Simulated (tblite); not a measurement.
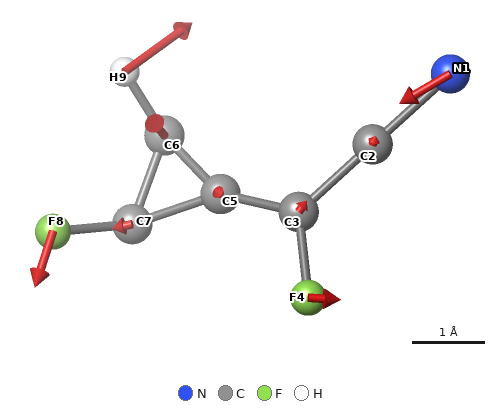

This is a relaxation of C5HF2N (charge −1, multiplicity 2). The starting structure is drawn; red arrows show the displacements, magnified 3 times. The two geometries are superimposed by the best rigid fit.

Style: ball-and-stick. Shown at a tilt.

The calculation used tblite 0.8.0, GFN2-xTB geometry optimisation, gas phase. 

Which element moves most?

Answer. Hydrogen: up to 0.47 Å, against 0.29 Å for fluorine.

What happened in the run?

Answer. The energy falls by 364.9 kJ/mol in 46 geometry steps. The atom that moves furthest after the best rigid fit is H9 (0.47 Å). Largest moves by element: H 0.47 Å, F 0.29 Å, N 0.28 Å, C 0.22 Å. Among the contacts that change: N1–C2 1.472 → 1.162 Å, C7–F8 1.341 → 1.441 Å, C5–C7 1.390 → 1.483 Å, C6–C7 1.352 → 1.430 Å. Among the angles between lasting bonds that change: C7–C6–H9 122.4° → 150.8°, C5–C6–H9 130.9° → 144.5°, C5–C7–C6 60.7° → 56.2°. Cost: 0.18 s on 1 thread of Arm Neoverse V2 (shared host).
